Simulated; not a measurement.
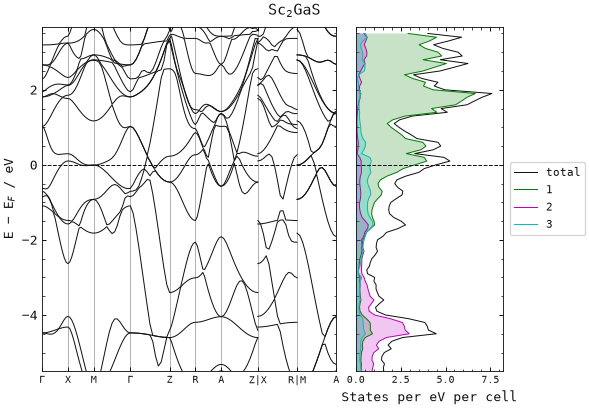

Band structure and density of states. Energies are counted from the Fermi level. The partial curves are projected on Löwdin-orthogonalised atomic shells.

The material is Sc₂GaS, space group P4/mmm (No. 123), 4 atoms in the cell.

DFT PBE, scalar-relativistic, plane waves, PAW, no spin polarisation, 10×10×14 k mesh, 420 eV cutoff, Gaussian smearing of 0.1 eV.

Assign each number in the legend. The candidates: Ga, S, Sc.

1 is Sc; 2 is S; 3 is Ga.

Metal, semiconductor or insulator?

A metal: bands cross the Fermi level along this path.

The structure is an invented one, so it need not be a known or stable phase.

Run time: the PBE single point behind this (4 atoms in its input) needed 65 s of wall time on one thread of AMD EPYC 7R43 (Zen 3), with a peak memory of 0.71 GiB. The host was shared with other jobs. The program was a development build.
